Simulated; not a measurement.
Input file:

```
crystal:
  lattice:
    - [4.8302443574, 0.0, 0.0]
    - [0.0, 4.8302443574, 0.0]
    - [0.0, 0.0, 4.8302443574]
  atoms:
    - { symbol: Ti, position: [0.0, 0.0, 0.0] }
    - { symbol: Ge, position: [0.5, 0.5, 0.5] }
    - { symbol: Se, position: [0.0, 0.5, 0.5] }
    - { symbol: Se, position: [0.5, 0.0, 0.5] }
    - { symbol: Se, position: [0.5, 0.5, 0.0] }
kpoints:
  mp_grid: { grid: [6, 6, 6] }
hamiltonian:
  xc: r2scan
  dispersion: rvv10
scf:
  occupations: { method: fermi_dirac, width: 0.03 }
relax:
  f_tol: 0.01
  cell: {}
  max_steps: 120
output:
  write_density: true
  write_potential: true
  elf: true
  volumetric_format: npy
```

Command:

```sh
dft run input.yaml --threads 2 --pin off --max-ram 2211MiB --backend cpu --events-out ev --progress --plain --runs-dir out
```

Below, planes, directions and counts refer to the conventional cell (a = 4.86 Å, b = 4.86 Å, c = 4.86 Å, α = 90.00°, β = 90.00°, γ = 90.00°).

The fields are those of the run's last geometry, not of the input's.

Space group Pm-3m; a cell that goes back to a database of computed crystals (as listed there, or changed since), not necessarily the ambient phase; started from the KZnF3-221 prototype, which need not be the ambient phase; computed without spin polarisation.

The calculation used DFT, r2SCAN+rVV10, plane waves, PAW.

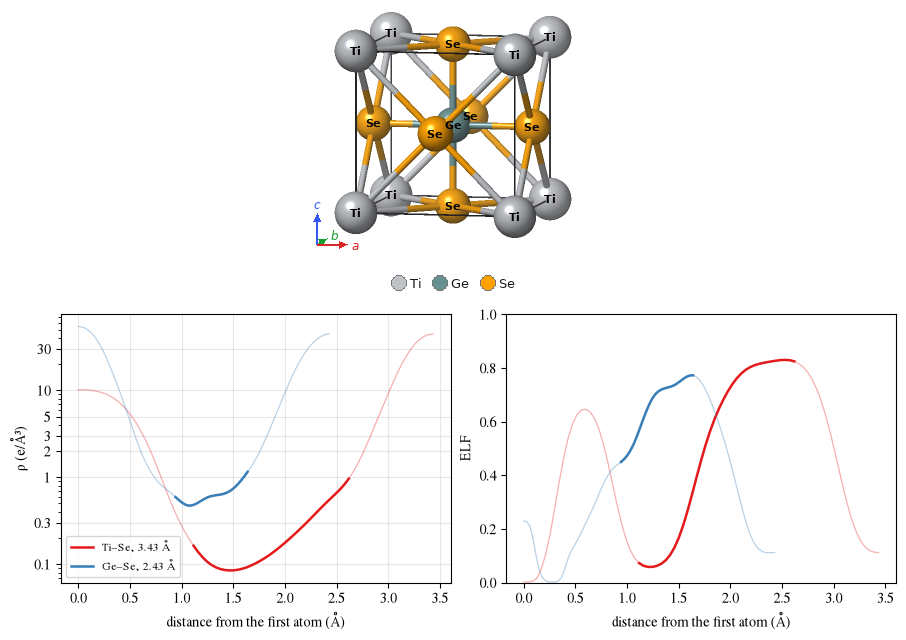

TiGeSe3. Valence electron density and ELF along straight lines between neighbouring atoms. Thin, pale parts lie inside the atomic spheres. The structure is drawn too.

Core electrons are frozen (PAW), and the valence fields are smoothed inside the atomic spheres.

Compare the contacts.

Ti–Se (3.43 Å): the density is about 0.1 e/Å³ at the midpoint, with its minimum of 0.08 e/Å³ about 1.5 Å from Ti; the ELF is about 0.45 at the midpoint and 0.05 at its lowest between the atoms.
Ge–Se (2.43 Å): the density is about 0.56 e/Å³ at the midpoint, with its minimum of 0.47 e/Å³ about 1.1 Å from Ge; the ELF is about 0.65 at the midpoint.

The r2SCAN+rVV10 relaxation behind this (5 atoms in its input) took 3.4 min of wall time on 2 threads of Intel Xeon at 2.5 GHz (Skylake/Cascade Lake), with a peak memory of 0.81 GiB. The host was shared, so the time is rough. The program was a development build.
